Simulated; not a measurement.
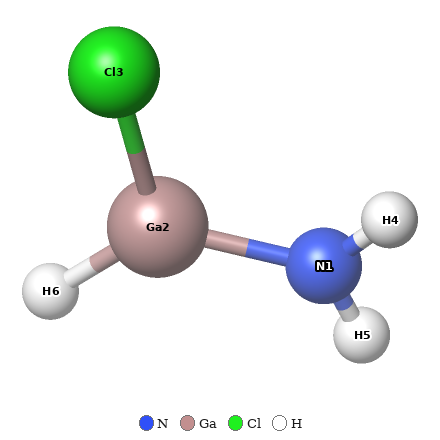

The system is ClGaH₃N (SMILES [NH2][GaH][Cl]) with the probe Cl-; the picture shows it without the atoms that are moved over the map. The probe is moved over a plane parallel to the molecule's main plane, 3.10 Å above it. The first coordinate is: x of the probe's Cl atom; the second: y of the probe's Cl atom. Nothing is relaxed (molecule and probe rigid). The grid has 11 × 11 points. Energies are in kJ/mol, from the lowest grid point. All numbers below come from RKS PBE0-D4/def2-SVPD.

Range: x of the probe's Cl atom from −3.65 to 3.65 Å; y of the probe's Cl atom from −3.65 to 3.65 Å.

**What landscape does the calculation give?**

The lowest grid point is at x of the probe's Cl atom = 0.00 Å, y of the probe's Cl atom = −0.73 Å [nearest 1 Ga at 3.10 Å]. The bottom of the well lies between grid points, at about x of the probe's Cl atom = 0.20 Å, y of the probe's Cl atom = −1.03 Å, about 2.6 kJ/mol lower on the interpolated surface. No other kind of well shows on this grid. The highest grid point, x of the probe's Cl atom = −2.92 Å, y of the probe's Cl atom = 0.73 Å [nearest 1 Cl at 3.34 Å], lies 88 kJ/mol above the lowest. Fitted over the points near the minimum, the curvatures are about 0.39 and 0.45 eV/Å² along the soft and the stiff direction.

```tsv
y of the probe's Cl atom ↓, x of the probe's Cl atom →	−3.65	−2.92	−2.19	−1.46	−0.73	0.00	0.73	1.46	2.19	2.92	3.65
3.65	85	84	82	79	74	69	65	61	59	59	60
2.92	86	85	82	78	72	66	61	57	55	55	56
2.19	86	85	83	78	70	62	57	55	54	52	53
1.46	87	87	86	79	66	56	54	56	55	51	50
0.73	87	88	87	76	55	41	44	53	55	50	48
0.00	86	86	82	65	36	18	24	40	48	46	45
−0.73	84	81	71	49	18	0	5	23	37	41	43
−1.46	81	75	63	41	16	2	4	18	31	39	44
−2.19	79	72	61	45	28	18	18	25	34	41	47
−2.92	78	72	63	53	42	36	34	37	42	47	51
−3.65	77	73	67	60	53	48	47	47	50	53	56
```

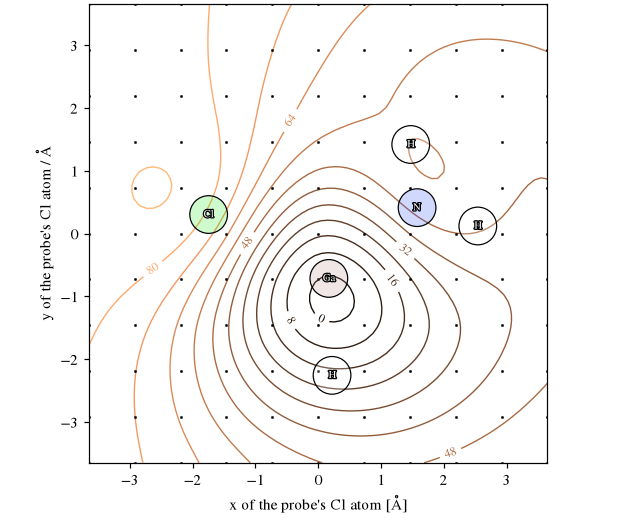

The picture shows contour lines labelled in kJ/mol, dots at the grid points, labelled circles for the molecule's atoms, projected on the plane. Between grid points the surface is interpolated.

The whole map (121 points run) took 9.3 min on 1 thread of Intel(R) Xeon(R) 6975P-C (Granite Rapids), with other jobs on the host.
